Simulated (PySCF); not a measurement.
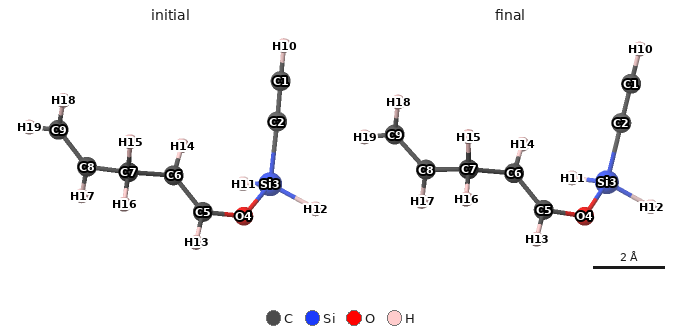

The structure of C$_{7}$H$_{10}$OSi before (left) and after (right) a relaxation, at one scale.

A ball-and-stick model, seen at a tilt.

The start comes from GFN2-xTB.

All numbers below come from PBE0-D3(BJ)/def2-SVP geometry optimisation, gas phase in PySCF. 

### Summarise the run.

The energy falls by 16.1 kJ/mol in 10 geometry steps. Largest force component: 1.8 eV/Å at the start, 0.023 eV/Å at the end. H10 moves most after the best rigid fit: 0.49 Å. By element the largest moves are H 0.49 Å, C 0.33 Å, Si 0.11 Å, O 0.07 Å. Some distances before and after: Si3–O4 1.630 → 1.676 Å, Si3–H12 1.456 → 1.483 Å, C2–Si3 1.856 → 1.832 Å, C1–H10 1.053 → 1.076 Å. Among the angles between lasting bonds that change: Si3–O4–C5 133.8° → 127.3°, O4–Si3–H12 99.2° → 105.2°, H11–Si3–H12 115.8° → 111.7°. The run took roughly 7 core-minutes on a shared host.
